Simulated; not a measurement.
# Run report: Al3GaSb4, phonon calculation

Al3GaSb4 (P-43m, 8 atoms in the cell), set up with DFT PBE, scalar-relativistic, plane waves, PAW.

The structure was made by a generator, so it may or may not be a known phase.

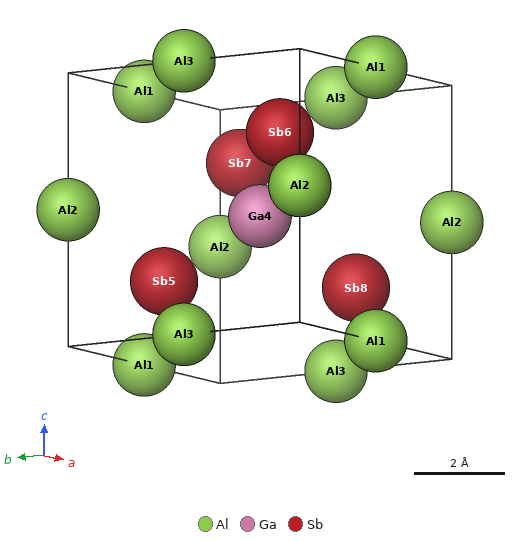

Figure 1. The structure (spheres-only view of the cell of the calculation, seen at an oblique angle; atoms are numbered from 1 in the order of the input).

Input file
```yaml
crystal:
  lattice:
    - [6.2226908599, 0.0, 0.0]
    - [0.0, 6.2226908599, 0.0]
    - [0.0, 0.0, 6.2226908599]
  atoms:
    - { symbol: Al, position: [0.5, 0.0, 0.0] }
    - { symbol: Al, position: [0.0, 0.0, 0.5] }
    - { symbol: Al, position: [0.0, 0.5, 0.0] }
    - { symbol: Ga, position: [0.5, 0.5, 0.5] }
    - { symbol: Sb, position: [0.2499193625, 0.7500806375, 0.2499193625] }
    - { symbol: Sb, position: [0.2499193625, 0.2499193625, 0.7500806375] }
    - { symbol: Sb, position: [0.7500806375, 0.7500806375, 0.7500806375] }
    - { symbol: Sb, position: [0.7500806375, 0.2499193625, 0.2499193625] }
basis:
  ecutwfc: 420
kpoints:
  mp_grid: { grid: [6, 6, 6] }
hamiltonian:
  xc: pbe
scf:
  occupations: { method: fixed }
output:
  eigenvalues: true
phonons:
  method: dfpt
  dielectric: true
  rigid_motions: translations
  eigenvectors: true
```

Machine: 1 thread of Intel Xeon @ 2.50GHz (Skylake/Cascade Lake), 128 GiB of memory available, shared host.

Command:
```bash
dft run input.yaml --threads 1 --pin off --max-ram 2560MiB --backend cpu --events-out ev --progress --plain --runs-dir out
```

What the program printed
```
Engine: dft, x86_64-unknown-linux-gnu
Pseudopotentials: kind: paw
Pseudopotential: Al, paw, valence charge 3, recommended cutoff 420 eV (normal), Al.paw
Pseudopotential: Ga, paw, valence charge 13, recommended cutoff 420 eV (normal), Ga.paw
Pseudopotential: Sb, paw, valence charge 15, recommended cutoff 420 eV (normal), Sb.paw
Functional definition: PBE
  parameter kappa = 0.804
  parameter beta = 0.06672455060314922
  exchange = pbe_x(kappa = kappa, mu = beta*pi^2/3)
  correlation = pbe_c(beta = beta)
Error: memory limit exceeded: the `dfpt response` phase of `zone-centre response` needs 2.61 GiB against the run's memory maximum of 2.50 GiB; largest carriers: field vectors 0.97 GiB, scf state 0.39 GiB, retained responses 0.33 GiB, fixed right-hand sides 0.32 GiB, unmodelled-tail allowance 0.28 GiB; this run sums exchange and correlation at basis.xc_grid: 2, the cube of that many points for each of the dense grid. On files that bring a core charge, response scratch and ion tables hold fields on all of them; on others response scratch grows little with them; f_xc linearisation point stands on all of them where there is room: a lower basis.xc_grid, in every deck of a series, takes less, down to 1, the dense grid itself (not on a resume, whose deck is fixed; beside a core charge retained responses take more at 1), and moves the response's figures (dielectric, § Limitations, phonons.method, § Limitations, and basis.xc_grid in the input reference give some figures); where the plan of --dry-run lists this phase it prices a typed number (where the key is left out runs that use forces, runs that use the stress, dielectric runs by a finite field, finite-displacement phonons, runs of phonons.displacement_patterns under a GGA or a meta-GGA, phonons by method: dfpt, dielectric runs by the response, runs on support functions, runs on PAW files under a meta-GGA or a hybrid on one, runs at kind: all_electron or under a hybrid on a GGA, runs under a text's formulas of a gradient, and runs on PAW files that evaluate rPW86 or Becke's exchange or LYP's correlation can take a finer level, which can go by the root key accuracy; a number is taken as typed); with basis.ecutrho_ratio left out a phonons.method: dfpt run under a GGA can take a denser grid at level 1, and more memory; wavefunction blocks cannot be spilled: a `phonons` calculation is not among those that spill (`scf`, `evaluate`, and `md` and `relax` at a fixed cell)
with nothing else changed it takes a maximum of at least 2.62 GiB, with nothing to spare, and 2.88 GiB leaves up to a tenth: --max-ram 2.88GiB where that set the maximum, else more of the term that did, and with no share typed, where 2.88 GiB is over 0.88 of the host's memory or its container's limit, a share of 0.88 or more that holds the maximum too (--max-ram-frac F), where one does; The budget is ten elevenths of this run's memory maximum, which was set by `override`, `--max-ram`. Only more of that lifts it, as far as the next of its terms, where there is one: `probe`, the memory found free on the host or within its container's limit (plus what this process already holds); `hard-limit-fraction`, `--max-ram-frac`'s share of the host's memory or its container's limit, at most the whole. Or run on fewer --threads (every phase holds memory for each worker), or reduce the deck (k-points, bands, cutoff, basis.xc_grid; a resume cannot: its deck is fixed); --dry-run prints the memory plan (there is none under scf.eigensolver.kind: dense, nor of a phonons: deck that is refused for the q-mesh of its integrals; under relax.cell it leaves out what runs after the relaxation; the manual's page Python interface lists what else it leaves out, under The engine at run.memory_plan())
```

What the run reported

```json
{"quantity": "outcome", "value": "refused by the program"}
{"quantity": "space group (tolerance 0.01 Å)", "value": "P-43m (215)"}
```

Diagnosis

The program refused the input: “memory limit exceeded: the `dfpt response` phase of `zone-centre response` needs 2.61 GiB against the run's memory maximum of 2.50 GiB; largest carriers: field vectors 0.97 GiB, scf state 0.39 GiB, retained responses 0.33 GiB, fixed right-hand sides 0.32 GiB, unmodelled-tail allowance 0.28 GiB; this run sums exchange and correlation at basis.xc_grid: 2, the cube of that many points for each of the dense grid …”

Run time: the PBE phonon run behind this lasted 4.3 s of wall time on one thread of Intel Xeon Platinum 8259CL (Skylake/Cascade Lake). The machine was shared, so the time is rough. The program was a development build.
